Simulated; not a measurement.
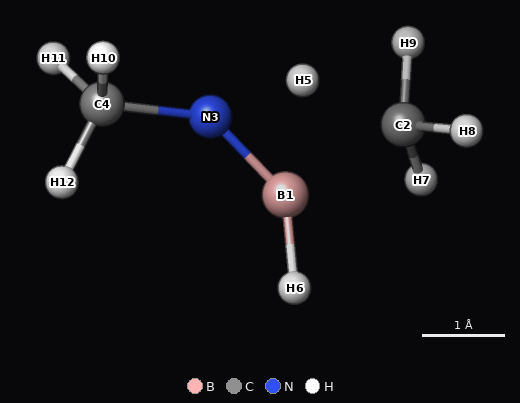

The starting structure (ball-and-stick view, seen at a tilt; atoms are numbered from 1 in the order of the input). Bond lengths as drawn: B–H 1.17 Å, B–N 1.34 Å, C–H 1.08 to 1.10 Å and C–N 1.43 Å.

Run report: C2H8BN, geometry relaxation (part 1 of 2)

System: C2H8BN.
Method: RKS r2SCAN/def2-mTZVP.

The input holds or restrains some coordinates. It belongs to a series of runs on one base structure; here: pulled along the bonds that form and break, towards end B. Figures and captions count atoms from 1; the log counts them from 0 in places.

### Log
```
The last accepted step is kept in [file] (removed where the run ends without a failure and the disk answers)
Engine: dft, x86_64-unknown-linux-gnu
Functional definition: r2SCAN
  parameter k0 = 0.174
  parameter k1 = 0.065
  parameter a1 = 4.9479
  exchange = r2scan_x(k0 = k0, k1 = k1, a1 = a1)
  correlation = r2scan_c
1032 factors; their error is unknown
mean field evaluation 1: about -4353.7974 eV, gradient 7.8e1 eV
mean field evaluation 2: about -4324.4404 eV, gradient 1.3e2 eV
mean field evaluation 4: about -4366.8057 eV, gradient 7.3e0 eV
mean field evaluation 8: about -4366.9429 eV, gradient 1.7e-1 eV
mean field evaluation 16: about -4366.8823 eV, gradient 3.2e-4 eV
mean field -4366.88232547 eV, -160.4799654819 hartree, gradient 1.7e-5 eV, S^2 0.000000; 0 other end points of the search recorded, 0 dependent functions left out
the calculation of the forces begins
reference -4366.88233910 eV, -160.4799659826 hartree; 16, 16 occupied and 84, 84 virtual orbitals, 1032 factors
relax step   1: F+E_penalty+E_count = -4366.88232547 eV  Δ(F+E_penalty+E_count) = +0.000e0 eV  max|allowed force component| = 1.372e0 eV/Å  E_restraint = 32.37071631 eV  max|allowed force component, restraints' pulls added| = 2.587e1 eV/Å  Δτ_max = 0.0000 Å  (29 SCF iters, accepted)
  distance H 4 - C 1 = 1.4009 Å
  distance B 0 - C 1 = 1.8557 Å
  distance H 4 - N 2 = 1.3413 Å
these checks for a lower state are left out or cut short: starts, cluster_reference, orbital_swaps, neighbouring_geometries, increment
1032 factors; their error is unknown
mean field -4366.29678239 eV, -160.4584471705 hartree, gradient 1.4e-5 eV, S^2 0.000000; 0 other end points of the search recorded, 0 dependent functions left out
[... from here on the field's lines of each further geometry are left out, up to the last ...]
relax step   2: F+E_penalty+E_count = -4366.29678239 eV  Δ(F+E_penalty+E_count) = +5.855e-1 eV  max|allowed force component| = 3.481e0 eV/Å  E_restraint = 15.76922605 eV  max|allowed force component, restraints' pulls added| = 2.082e1 eV/Å  Δτ_max = 0.1949 Å  (36 SCF iters, accepted)
relax step   3: F+E_penalty+E_count = -4366.36526121 eV  Δ(F+E_penalty+E_count) = -6.848e-2 eV  max|allowed force component| = 5.860e0 eV/Å  E_restraint = 5.68250861 eV  max|allowed force component, restraints' pulls added| = 1.181e1 eV/Å  Δτ_max = 0.1949 Å  (36 SCF iters, accepted)
relax step   4: F+E_penalty+E_count = -4367.00002337 eV  Δ(F+E_penalty+E_count) = -6.348e-1 eV  max|allowed force component| = 2.750e0 eV/Å  E_restraint = 0.62664473 eV  max|allowed force component, restraints' pulls added| = 4.610e0 eV/Å  Δτ_max = 0.1950 Å  (36 SCF iters, accepted)
relax step   5: F+E_penalty+E_count = -4367.92386320 eV  Δ(F+E_penalty+E_count) = -9.238e-1 eV  max|allowed force component| = 1.911e0 eV/Å  E_restraint = 0.05186522 eV  max|allowed force component, restraints' pulls added| = 1.509e0 eV/Å  Δτ_max = 0.1956 Å  (29 SCF iters, accepted)
relax step   6: F+E_penalty+E_count = -4368.50999806 eV  Δ(F+E_penalty+E_count) = -5.861e-1 eV  max|allowed force component| = 9.814e-1 eV/Å  E_restraint = 0.00616400 eV  max|allowed force component, restraints' pulls added| = 9.331e-1 eV/Å  Δτ_max = 0.1949 Å  (29 SCF iters, accepted)
relax step   7: F+E_penalty+E_count = -4368.76722306 eV  Δ(F+E_penalty+E_count) = -2.572e-1 eV  max|allowed force component| = 4.726e-1 eV/Å  E_restraint = 0.01552927 eV  max|allowed force component, restraints' pulls added| = 4.365e-1 eV/Å  Δτ_max = 0.2000 Å  (36 SCF iters, accepted)
relax step   8: F+E_penalty+E_count = -4368.81399203 eV  Δ(F+E_penalty+E_count) = -4.677e-2 eV  max|allowed force component| = 7.486e-1 eV/Å  E_restraint = 0.00876280 eV  max|allowed force component, restraints' pulls added| = 4.231e-1 eV/Å  Δτ_max = 0.2000 Å  (29 SCF iters, accepted)
relax step   9: F+E_penalty+E_count = -4368.83384269 eV  Δ(F+E_penalty+E_count) = -1.985e-2 eV  max|allowed force component| = 3.824e-1 eV/Å  E_restraint = 0.01064584 eV  max|allowed force component, restraints' pulls added| = 2.200e-1 eV/Å  Δτ_max = 0.2000 Å  (29 SCF iters, accepted)
relax step  10: F+E_penalty+E_count = -4368.84631781 eV  Δ(F+E_penalty+E_count) = -1.248e-2 eV  max|allowed force component| = 4.230e-1 eV/Å  E_restraint = 0.00635552 eV  max|allowed force component, restraints' pulls added| = 7.473e-2 eV/Å  Δτ_max = 0.1161 Å  (30 SCF iters, accepted)
relax step  11: F+E_penalty+E_count = -4368.85923282 eV  Δ(F+E_penalty+E_count) = -1.292e-2 eV  max|allowed force component| = 4.970e-1 eV/Å  E_restraint = 0.01737894 eV  max|allowed force component, restraints' pulls added| = 5.472e-1 eV/Å  Δτ_max = 0.1979 Å  (28 SCF iters, accepted)
relax step  12: F+E_penalty+E_count = -4368.85572212 eV  Δ(F+E_penalty+E_count) = +3.511e-3 eV  max|allowed force component| = 8.105e-1 eV/Å  E_restraint = 0.00496194 eV  max|allowed force component, restraints' pulls added| = 7.007e-1 eV/Å  Δτ_max = 0.0826 Å  (29 SCF iters, accepted)
the calculation of the forces begins
reference -4368.85977998 eV, -160.5526355948 hartree; 16, 16 occupied and 84, 84 virtual orbitals, 1032 factors
relax step  13: F+E_penalty+E_count = -4368.85976568 eV  Δ(F+E_penalty+E_count) = -4.044e-3 eV  max|allowed force component| = 4.186e-1 eV/Å  E_restraint = 0.00476766 eV  max|allowed force component, restraints' pulls added| = 2.902e-2 eV/Å  Δτ_max = 0.0512 Å  (31 SCF iters, accepted)
  distance H 4 - C 1 = 1.0793 Å
  distance B 0 - C 1 = 2.9113 Å
  distance H 4 - N 2 = 2.3302 Å
1032 factors; their error is unknown
mean field evaluation 128: about -4368.8598 eV, gradient 1.3e-3 eV
```

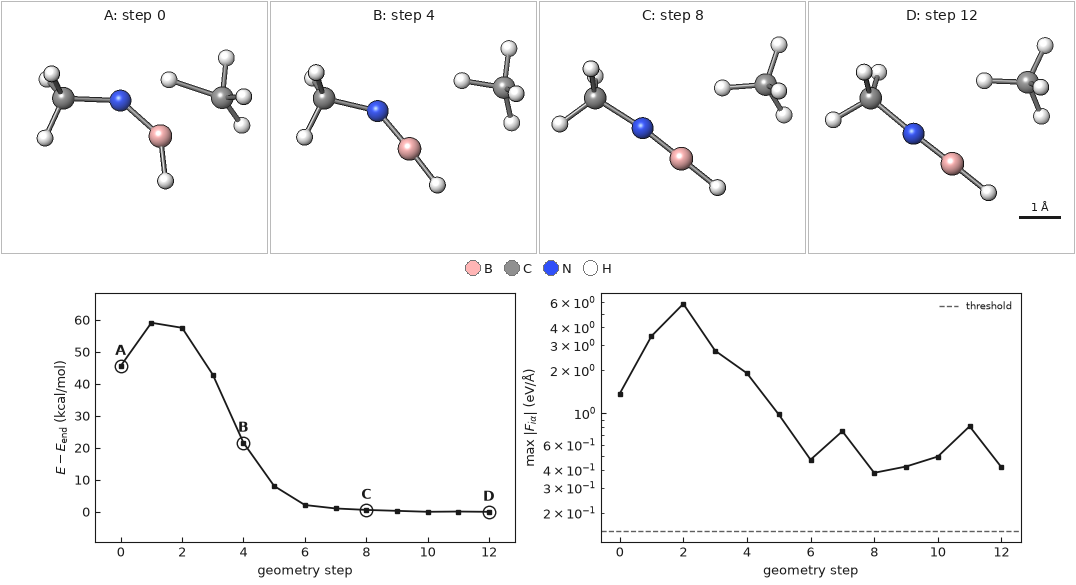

Frames of the restrained relaxation (ball-and-stick view, seen at a tilt) above the curves, on which the letters mark them (the first geometry is step 0 here and step 1 in the log).

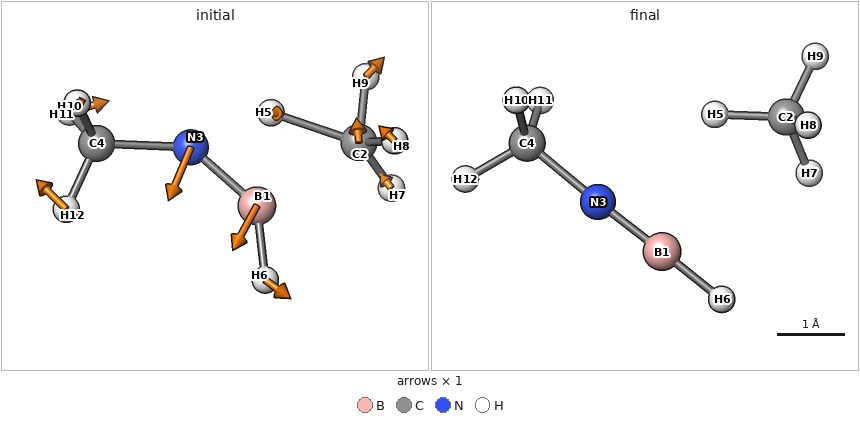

Before (left) and after (right) the restrained relaxation, at one scale (ball-and-stick view, seen at a tilt). The orange arrows give the displacements, at true length. The energy falls by 45.6 kcal/mol in 12 geometry steps. The largest force component goes from 1.4 to 0.42 eV/Å. N3 moves most after the best rigid fit: 0.95 Å. Largest moves by element: N 0.95 Å, B 0.86 Å, H 0.71 Å, C 0.43 Å. Among the contacts that change: C2–H5 1.401 → 1.079 Å, B1–N3 1.344 → 1.238 Å, N3–C4 1.427 → 1.407 Å, C2–H8 1.085 → 1.091 Å. New bonds form: C2–H5 (1.40 → 1.08 Å). Among the angles that change: N3–B1–H6 138.2° → 179.0°, B1–N3–C4 139.2° → 178.0°, H5–C2–H9 77.8° → 111.0°. (Atoms are counted from 1 in the order of the input.)

```
mean field -4368.85976568 eV, -160.5526350691 hartree, gradient 1.5e-5 eV, S^2 0.000000; 1 other end points of the search recorded, 0 dependent functions left out
the calculation of the forces begins
reference -4368.85977998 eV, -160.5526355948 hartree; 16, 16 occupied and 84, 84 virtual orbitals, 1032 factors
Total energy: -4368.85977998 eV, -160.5526355948 hartree
Atom 0 at    -1.444110    -0.472681     0.304651 Å, force    -0.313979     0.128035    -0.033528 eV/Å
Atom 1 at     1.314069    -1.377281     0.527631 Å, force     0.418610    -0.342159     0.153841 eV/Å
Atom 2 at    -1.095852     0.603094    -0.198441 Å, force    -0.268066     0.171810    -0.045290 eV/Å
Atom 3 at    -0.652734     1.811359    -0.765884 Å, force    -0.006754    -0.028327     0.011878 eV/Å
Atom 4 at     0.950565    -0.485449     0.040379 Å, force     0.178316     0.094068    -0.092090 eV/Å
Atom 5 at    -1.792769    -1.482219     0.777747 Å, force    -0.008929    -0.021049     0.012505 eV/Å
Atom 6 at     0.871229    -2.254135     0.053724 Å, force    -0.002009     0.003030     0.000697 eV/Å
Atom 7 at     1.028054    -1.349936     1.579816 Å, force     0.000120    -0.004169    -0.006177 eV/Å
Atom 8 at     2.400722    -1.446789     0.456750 Å, force     0.002265    -0.000531    -0.001663 eV/Å
Atom 9 at    -0.396919     2.541036     0.010068 Å, force    -0.006301     0.001060    -0.004379 eV/Å
Atom 10 at     0.240681     1.654507    -1.382679 Å, force    -0.001768     0.002375     0.004148 eV/Å
Atom 11 at    -1.422935     2.258295    -1.403661 Å, force     0.008495    -0.004144     0.000058 eV/Å
Dipole moment:     0.042423     0.090306    -0.039538 e Å
```

### Trajectory as extended XYZ (Å, eV, eV/Å), 9 of the 13 frames kept, from step=1 to step=13
```
12
Properties=species:S:1:pos:R:3:forces:R:3 step=1 energy=-4366.88232
B    -0.5937   -0.5745    0.2500    1.2461  -0.1487   0.0393
C     0.9482   -1.5218    0.6607   -1.2924  -0.1685   0.1924
N    -0.1475    0.5884   -0.2545    1.0870  -0.6766   0.2758
C    -0.6673    1.8074   -0.7840    0.0326   0.0642  -0.0694
H     0.8442   -0.2418    0.1009   -0.6688   1.3725  -0.6296
H    -1.6191   -1.0905    0.4778   -0.4934  -0.5120   0.2153
H     0.7226   -2.4758    0.1954    0.0288  -0.2251  -0.1520
H     0.9107   -1.6248    1.7398    0.0704  -0.0328   0.2353
H     1.9878   -1.3000    0.3952    0.1140   0.1502  -0.0899
H    -0.4876    2.6250   -0.0784   -0.0207   0.0987  -0.0669
H    -0.1516    2.0527   -1.7202   -0.1138   0.0944   0.0353
H    -1.7467    1.7555   -0.9826    0.0102  -0.0164   0.0143
12
Properties=species:S:1:pos:R:3:forces:R:3 step=3 energy=-4366.36526
B    -0.8442   -0.3691    0.1601    1.1855   2.0439  -0.8775
C     1.1719   -1.6123    0.7027   -3.3500   0.8096  -0.1674
N    -0.3271    0.7124   -0.3067    0.7544  -5.8596   2.5855
C    -0.7015    1.8636   -0.8097   -1.2252   3.3140  -1.5255
H     1.0267   -0.5565    0.2373   -2.0925  -1.6684   0.7997
H    -1.6551   -1.1060    0.4845   -0.2877  -0.9800   0.4272
H     0.7324   -2.4766    0.1881    0.4017   0.5661  -0.2195
H     0.9257   -1.6243    1.7542    0.5923   0.1635   0.2299
H     2.0769   -1.3094    0.3897    4.8876  -0.9689  -0.1542
H    -0.4900    2.6399   -0.0794   -0.1054   0.7902  -0.1334
H    -0.1529    2.0627   -1.7280   -0.0486   0.5997  -0.3739
H    -1.7630    1.7753   -0.9927   -0.7122   1.1899  -0.5908
12
Properties=species:S:1:pos:R:3:forces:R:3 step=4 energy=-4367.00002
B    -1.0021   -0.2641    0.1147   -0.7902  -2.1683   0.9794
C     1.2738   -1.6725    0.7301   -1.2976   0.1235  -0.2221
N    -0.4348    0.7323   -0.3140    1.3145  -2.2725   0.9593
C    -0.7260    1.9193   -0.8352   -0.5615   2.7059  -1.1534
H     1.0725   -0.7217    0.3117   -2.3339   0.9536  -0.3489
H    -1.6658   -1.1354    0.4977    0.0635  -0.3558   0.1540
H     0.7453   -2.4624    0.1848    0.6326   0.1980  -0.0678
H     0.9475   -1.6273    1.7625    0.8266  -0.1444   0.2700
H     2.2274   -1.3715    0.4027    2.7496  -1.7750   0.6458
H    -0.4953    2.6759   -0.0885   -0.1160   0.7569  -0.2400
H    -0.1539    2.0901   -1.7445   -0.0373   0.5343  -0.3029
H    -1.7887    1.8371   -1.0219   -0.4502   1.4437  -0.6734
```

Cost: the r2SCAN/def2-mTZVP relaxation behind this (12 atoms in its input) took 27 s (wall time) on 2 threads of Intel Xeon Platinum 8488C (Sapphire Rapids), with a peak memory of 0.22 GiB. The command was `dft run input.yaml --threads 2 --pin off --max-ram 3072MiB --backend cpu --events-out ev --progress --plain --runs-dir out`. The host was shared, so the time is rough. The program was a development build.
